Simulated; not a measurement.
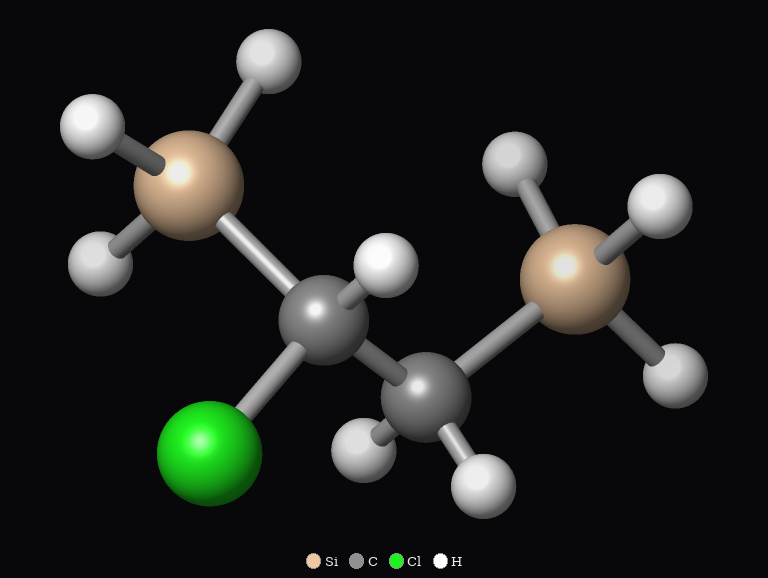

The picture shows the input geometry.

The calculation was set up as follows.

```yaml
crystal:
  periodic: [false, false, false]
  atoms:
    - {symbol: Si, position_ang: [-1.318295, 0.879605, 1.232922]}
    - {symbol: C, position_ang: [-0.374650, 0.944768, -0.424346]}
    - {symbol: C, position_ang: [0.945056, 0.182066, -0.463750]}
    - {symbol: Si, position_ang: [0.825960, -1.729826, -0.466182]}
    - {symbol: Cl, position_ang: [1.872262, 0.593648, -1.998635]}
    - {symbol: H, position_ang: [-0.412046, 1.336809, 2.345575]}
    - {symbol: H, position_ang: [-2.496402, 1.810044, 1.145259]}
    - {symbol: H, position_ang: [-1.812816, -0.503989, 1.553975]}
    - {symbol: H, position_ang: [-1.050747, 0.602382, -1.237711]}
    - {symbol: H, position_ang: [-0.181095, 2.023243, -0.618690]}
    - {symbol: H, position_ang: [1.612549, 0.509644, 0.360501]}
    - {symbol: H, position_ang: [-0.021980, -2.154795, -1.630943]}
    - {symbol: H, position_ang: [0.192774, -2.216670, 0.811473]}
    - {symbol: H, position_ang: [2.206530, -2.306131, -0.580549]}
basis:
  gaussian: {orbitals: def2-TZVP}
hamiltonian: {xc: pbe0, dispersion: d4}
relax: {f_tol: 0.005, max_steps: 150}
```

It was started with:

```sh
dft run in.yaml --threads 2 --pin off --events-out ev --progress --plain --max-ram 22528MiB --backend cuda --devices 0, --max-vram 18GiB
```

What the program printed (its end):

```
1560 factors; their error is unknown
mean field -30486.59294449 eV, -1120.3616261551 hartree, gradient 7.4e-5 eV, S^2 0.000000; 1 other end points of the search recorded, 0 dependent functions left out
the calculation of the forces begins
reference -30486.59298317 eV, -1120.3616275767 hartree; 33, 33 occupied and 194, 194 virtual orbitals, 1560 factors
Total energy: -30486.91728367 eV, -1120.3735454001 hartree
Atom 0 at    -1.312234     0.812190     1.184026 Å, force    -0.000291    -0.000241     0.002532 eV/Å
Atom 1 at    -0.366327     0.963179    -0.443615 Å, force    -0.000146     0.000838     0.002806 eV/Å
Atom 2 at     0.946700     0.209991    -0.489329 Å, force    -0.000268     0.000986    -0.003325 eV/Å
Atom 3 at     0.827104    -1.676893    -0.392348 Å, force     0.000300    -0.001245     0.000347 eV/Å
Atom 4 at     1.816792     0.558520    -2.039265 Å, force    -0.000799    -0.000707     0.002151 eV/Å
Atom 5 at    -0.389399     1.027360     2.331198 Å, force     0.000344     0.000007    -0.001052 eV/Å
Atom 6 at    -2.375234     1.850184     1.212042 Å, force     0.000107     0.000098    -0.000819 eV/Å
Atom 7 at    -1.943864    -0.524850     1.325927 Å, force     0.000485     0.000269    -0.001509 eV/Å
Atom 8 at    -1.023349     0.634006    -1.255289 Å, force     0.001063    -0.000423    -0.000165 eV/Å
Atom 9 at    -0.182626     2.030693    -0.609017 Å, force     0.000165    -0.000515    -0.000162 eV/Å
Atom 10 at     1.619851     0.572259     0.291324 Å, force    -0.001486     0.000144    -0.000719 eV/Å
Atom 11 at    -0.084503    -2.149334    -1.464329 Å, force     0.000014     0.000536     0.000105 eV/Å
Atom 12 at     0.276523    -2.071832     0.933210 Å, force     0.000169     0.000642    -0.000222 eV/Å
Atom 13 at     2.177667    -2.264674    -0.555636 Å, force     0.000343    -0.000389     0.000032 eV/Å
Dipole moment:    -0.161865     0.039616     0.217770 e Å
```

The PBE0-D4/def2-TZVP relaxation behind this (14 atoms in its input) took 20 s of wall time on one NVIDIA H100 GPU, with 2 threads of AMD EPYC 7R13. The host and GPU were shared with other jobs. The program was a development build.
